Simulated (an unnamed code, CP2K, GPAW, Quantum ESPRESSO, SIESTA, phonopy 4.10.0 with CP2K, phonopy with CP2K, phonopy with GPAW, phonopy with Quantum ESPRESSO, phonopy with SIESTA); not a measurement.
# ScB (Pm-3m): phonons from several programs, part 3 of 3

How far do programs and bases agree on the phonons of ScB (Pm-3m)?

Quantum ESPRESSO 7.5; DFT LDA, scalar-relativistic, plane waves, JTH PAW pseudopotentials (first level; the others are named where they enter).

So far, highest frequency (cm⁻¹): step 5 (force constants by phonopy, Quantum ESPRESSO LDA (own cell)) 532; step 8 (force constants by phonopy, GPAW LDA (own cell)) 532; step 11 (from forces to phonons, SIESTA LDA DZ) 564.

The structure was built from a prototype and need not be the compound's stable phase.

### Step 14. From forces to phonons, CP2K LDA SZV-MOLOPT-SR-GTH (continued)

Level of this step: DFT LDA, Gaussian and plane waves, SZV-MOLOPT-SR-GTH basis, GTH pseudopotentials (phonopy 4.10.0 with CP2K).

No LO-TO term; unit eigenvectors of the mass-weighted matrix. The modes at Γ (shares of kinetic energy by element, %):

| mode | frequency (cm⁻¹) | symmetry | Sc % | B % |
| --- | --- | --- | --- | --- |
| 1 | 0.0 | T1u | 81 | 19 |
| 2 | 0.0 | T1u | 81 | 19 |
| 3 | 0.0 | T1u | 81 | 19 |
| 4 | 189.4 | T1u | 19 | 81 |
| 5 | 189.4 | T1u | 19 | 81 |
| 6 | 189.4 | T1u | 19 | 81 |

Frequencies (cm⁻¹) at each irreducible wavevector; negative means imaginary. Frequencies by wavevector:

| q (fractions) | star | mode 1 | mode 2 | mode 3 | mode 4 | mode 5 | mode 6 |
| --- | --- | --- | --- | --- | --- | --- | --- |
| 0 0 0 | 1 | 0 | 0 | 0 | 189.4 | 189.4 | 189.4 |
| -0.5 0 0 | 3 | -143.8 | 43.07 | 43.07 | 159.6 | 196.2 | 196.2 |
| -0.5 -0.5 0 | 3 | -140.7 | -140.7 | -81.31 | 292.3 | 489 | 489 |
| -0.5 -0.5 -0.5 | 1 | -367.1 | -367.1 | -367.1 | 260.8 | 260.8 | 260.8 |

The thermal lines of the log leave the imaginary modes out and are not taken as results.

The highest mode goes from 532 cm⁻¹ in the first level to 489 cm⁻¹ in the same cell. An imaginary mode of 367i cm⁻¹ appears.

### Step 15. The two compared: Quantum ESPRESSO LDA JTH PAW 40 (own cell) and CP2K LDA SZV-MOLOPT-SR-GTH 800

Modes are paired by rank here, not by symmetry.

Worked out from the results:

```yaml
root_mean_square_difference: 318.4 cm⁻¹
largest_difference: 679.3 cm⁻¹
root_mean_square_difference_on_the_path: 276.4 cm⁻¹
largest_difference_on_the_path: 679.3 cm⁻¹
```

The 12 of 21 modes that differ most. Frequencies side by side:

| q (reciprocal lattice) | mode | Quantum ESPRESSO LDA JTH PAW 40 (own cell) (cm⁻¹) | CP2K LDA SZV-MOLOPT-SR-GTH 800 (cm⁻¹) |
| --- | --- | --- | --- |
| -0.5 0 0 | 1 | 176.2 | -143.8 |
| -0.5 0 0 | 3 | 345.5 | 43.07 |
| -0.5 0 0 | 6 | 454.4 | 196.2 |
| -0.5 -0.5 0 | 1 | 87.54 | -140.7 |
| -0.5 -0.5 0 | 2 | 119.3 | -140.7 |
| -0.5 -0.5 0 | 3 | 119.3 | -81.31 |
| -0.5 -0.5 -0.5 | 1 | 312.2 | -367.1 |
| -0.5 -0.5 -0.5 | 2 | 312.2 | -367.1 |
| -0.5 -0.5 -0.5 | 3 | 312.2 | -367.1 |
| -0.5 -0.5 -0.5 | 4 | 480.2 | 260.8 |
| -0.5 -0.5 -0.5 | 5 | 480.2 | 260.8 |
| -0.5 -0.5 -0.5 | 6 | 480.2 | 260.8 |

Lines: Quantum ESPRESSO LDA JTH PAW 40 (own cell). The phonon branches at the labelled points (cm⁻¹):

| point | branch 1 | branch 2 | branch 3 | branch 4 | branch 5 | branch 6 |
| --- | --- | --- | --- | --- | --- | --- |
| Γ | 0 | 0 | 0 | 361 | 361 | 361 |
| X | 176 | 176 | 346 | 351 | 351 | 454 |
| M | 88 | 119 | 119 | 392 | 532 | 532 |
| Γ | 0 | 0 | 0 | 361 | 361 | 361 |
| R | 312 | 312 | 312 | 480 | 480 | 480 |
| X | 176 | 176 | 346 | 351 | 351 | 454 |
| R | 312 | 312 | 312 | 480 | 480 | 480 |
| M | 88 | 119 | 119 | 392 | 532 | 532 |

The same for CP2K LDA SZV-MOLOPT-SR-GTH 800:

| point | branch 1 | branch 2 | branch 3 | branch 4 | branch 5 | branch 6 |
| --- | --- | --- | --- | --- | --- | --- |
| Γ | 0 | 0 | 0 | 189 | 189 | 189 |
| X | -144 | 43 | 43 | 160 | 196 | 196 |
| M | -141 | -141 | -81 | 292 | 489 | 489 |
| Γ | 0 | 0 | 0 | 189 | 189 | 189 |
| R | -367 | -367 | -367 | 261 | 261 | 261 |
| X | -144 | 43 | 43 | 160 | 196 | 196 |
| R | -367 | -367 | -367 | 261 | 261 | 261 |
| M | -141 | -141 | -81 | 292 | 489 | 489 |

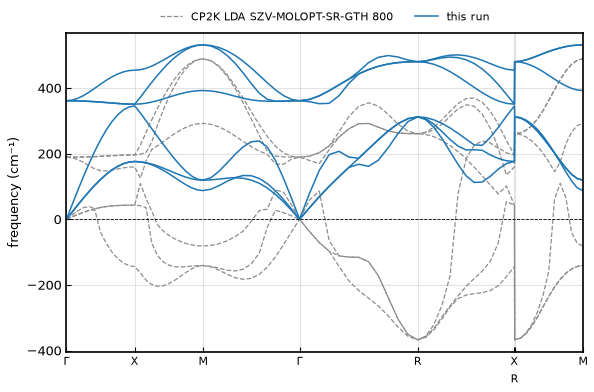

Phonon branches along the path; dashed: CP2K LDA SZV-MOLOPT-SR-GTH 800.

Differences on the mesh leave out the acoustic modes at Γ and count each listed wavevector once.

The largest difference on the solved modes is 679.3 cm⁻¹, 128 % of the first level's highest frequency, between 312 and 367i cm⁻¹ as paired by rank.

### Step 16. All levels side by side

Results are set side by side.

No LO-TO term in any row. Ladder, by row:

| level | volume (Å³/atom) | highest (cm⁻¹) | mean of the real modes (cm⁻¹) | deepest imaginary point, path included (cm⁻¹; 0: none) | zero-point energy (eV/cell) | supercell |
| --- | --- | --- | --- | --- | --- | --- |
| Quantum ESPRESSO LDA JTH PAW 40 (own cell) | 12.25 | 531.6 | 309.2 | 0 | 0.115 | 2x2x2 |
| GPAW LDA 650 (own cell) | 12.22 | 531.8 | 309.5 | 0 | 0.1151 | 2x2x2 |
| SIESTA LDA DZ | 12.25 | 563.7 | 318 | 0 | 0.1183 | 2x2x2 |
| CP2K LDA SZV-MOLOPT-SR-GTH 800 | 12.25 | 489 | 249 | -367.1 | – | 2x2x2 |

The highest mode spans 489.0 to 563.7 cm⁻¹ over the rows.

### Step 17. What came out

- space group after relaxation: Pm-3m
- highest optical zone-centre mode (no LO-TO term) (first level): 361.3 cm⁻¹
- lowest mode on the q mesh (acoustic ones at the zone centre apart) (first level): 87.5 cm⁻¹
- highest frequency, Quantum ESPRESSO LDA JTH PAW 40 (own cell): 531.6 cm⁻¹
- highest frequency, GPAW LDA 650 (own cell): 531.8 cm⁻¹
- highest frequency, SIESTA LDA DZ: 563.7 cm⁻¹
- highest frequency, CP2K LDA SZV-MOLOPT-SR-GTH 800: 489 cm⁻¹

In the first level's cell, SIESTA LDA DZ misses Quantum ESPRESSO LDA JTH PAW 40 by 3.2 %, and CP2K LDA SZV-MOLOPT-SR-GTH 800, the farthest, misses it by 60 % of its highest frequency (root mean square). Each in its own relaxed cell, GPAW LDA 650 misses Quantum ESPRESSO LDA JTH PAW 40 by 0.085 % of its highest frequency (root mean square). With Quantum ESPRESSO LDA, ScB is stable on the wavevectors solved, and its spectrum reaches 532 cm⁻¹. Of the further levels GPAW LDA 650 (own cell) and SIESTA LDA DZ stand closest, 3.1 % apart by the same measure. Imaginary modes count as negative numbers here; near zero a small change of the force constants moves a frequency far, so these shares overstate differences in soft modes and another measure could rank the levels otherwise. The levels ran on unlike k meshes (2×2×2 and 6×6×6), which enters the differences in a metal. Where modes are paired by rank, a crossing of modes can hide larger changes than these shares show. These are harmonic frequencies at zero temperature: anharmonic shifts and linewidths and thermal expansion are left out. In a metal the frequencies hang on the k mesh and the smearing, most of all near Kohn anomalies. The unnamed code's run uses PAW files made for PBE under another functional. The q mesh stands for a supercell only 5.8 Å across, so branches between the solved wavevectors are rough. The structure is a hypothetical one, built on a prototype. The electrons are smeared by 0.0999611 and 0.1 eV in the forces, which acts like an electron temperature; in a metal or semimetal, modes can move by several per cent with it and with the k mesh.

Wall times in the study that this comes from, which may hold more runs than are used here (LDA, ScB), on shared hosts:

| program | run | atoms | k-mesh | cutoff | basis | supercell | hardware | wall time |
| --- | --- | --- | --- | --- | --- | --- | --- | --- |
| unnamed code | SCF | 2 | 6×6×6 | 420 eV | – | – | 4 threads of AMD EPYC 9R45 (Zen 5) | 0.96 s |

[Host names and launcher messages were left out of these logs when they were recorded.]

[Logs are printed without paths, hosts, clocks, repeated set-up lines and the standing remarks that a program may print on its own settings, such as how far it seeks lower states.]

[Hosts, paths, dates, database ids (printed as entryN), source tags and the programs' standing remarks are cut or masked in the printed files.]
